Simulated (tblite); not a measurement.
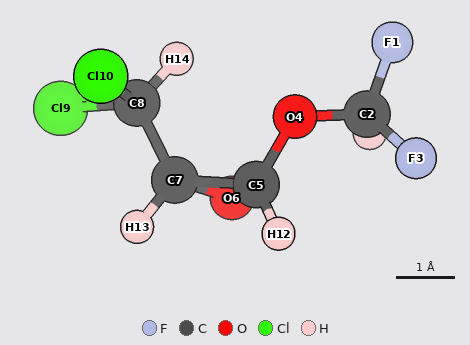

Figure 1. The structure (ball-and-stick view, seen at a tilt; atoms are numbered from 1 in the order of the input). Bond lengths as drawn: C–C 1.47 to 1.51 Å, C–Cl 1.77 Å, C–F 1.33 to 1.35 Å, C–H 1.09 to 1.11 Å and C–O 1.37 to 1.40 Å.

**Frequency calculation of C$_{4}$H$_{4}$Cl$_{2}$F$_{2}$O$_{2}$**

The run: frequency calculation of C$_{4}$H$_{4}$Cl$_{2}$F$_{2}$O$_{2}$. Method and program: GFN2-xTB harmonic vibrations, gas phase (tblite 0.8.0).

It belongs to a series of runs on one base structure; here: H on C replaced by CHCl2.

**The input**
```
{"job": {"kind": "ir", "xc": "GFN2-xTB", "basis": "xTB"}, "charge": 0, "multiplicity": 1}
F     -2.640328    -0.571899     1.841148
C     -2.174846    -0.275563     0.628895
F     -3.074782     0.557957     0.057054
O     -0.966204     0.343752     0.783162
C     -0.253086     0.504150    -0.396765
O      0.277117    -0.639136    -0.967445
C      1.190432     0.238658    -0.369458
C      1.845462    -0.208319     0.909949
Cl     3.264977    -1.206720     0.538467
Cl     2.333897     1.230738     1.824300
H     -2.129671    -1.194154     0.015198
H     -0.675313     1.236282    -1.081631
H      1.836041     0.779014    -1.055919
H      1.165625    -0.795234     1.530903
```

The first line tells a small driver script what to run in tblite; the rest is the geometry in Å.

Run on 1 CPU thread, shared host.

Launch command:
```bash
OMP_NUM_THREADS=1 python <driver script> task.json out
```

**What the program printed**
```
mode    cm-1     km/mol
  1      23.7      1.19
  2      38.7      2.80
  3      44.2      1.65
  4     106.1      3.81
  5     126.2      3.66
  6     181.8      0.72
  7     242.0      4.64
  8     314.1      6.98
  9     369.0      3.44
 10     411.2     19.78
 11     453.9     10.07
 12     524.9     15.24
 13     559.1      6.06
 14     646.6     17.35
 15     718.4      9.07
 16     748.7      2.95
 17     900.6     34.09
 18     958.4     49.26
 19    1000.9    247.36
 20    1027.2      5.00
 21    1058.4     16.03
 22    1094.5     95.76
 23    1109.2    131.93
 24    1111.1    276.19
 25    1128.8    120.75
 26    1133.7     67.37
 27    1159.8      6.78
 28    1253.9     10.38
 29    1271.0     57.94
 30    1276.3     26.75
 31    1292.2      1.63
 32    1443.2     52.02
 33    2870.2     30.25
 34    2954.6      2.65
 35    2996.7     12.82
 36    3020.6      5.82
```

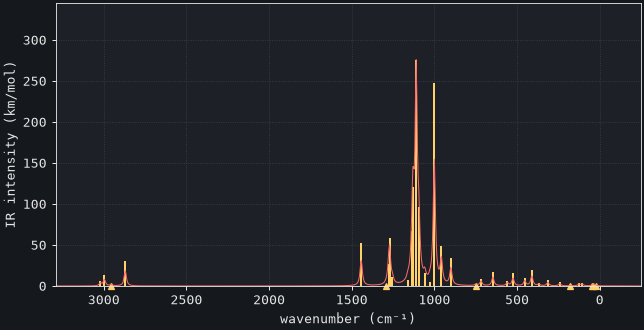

Figure 2. Harmonic infrared spectrum, unscaled: sticks (degenerate modes added up, dark ones marked on the axis) with a Lorentzian envelope of 16 cm⁻¹ full width, scaled to the tallest stick. 36 modes from 24 to 3021 cm⁻¹, none imaginary. The strongest line is at 1111 cm⁻¹ (276 km/mol).

**Key numbers**

```csv
quantity,value
outcome,converged
total energy,−1014.4363 eV
zero-point energy,50.8500 kcal/mol
wall time,0.59 s
peak memory,0.18 GiB
```

Hardware: one thread of Arm Neoverse V1. The machine was shared with other jobs.
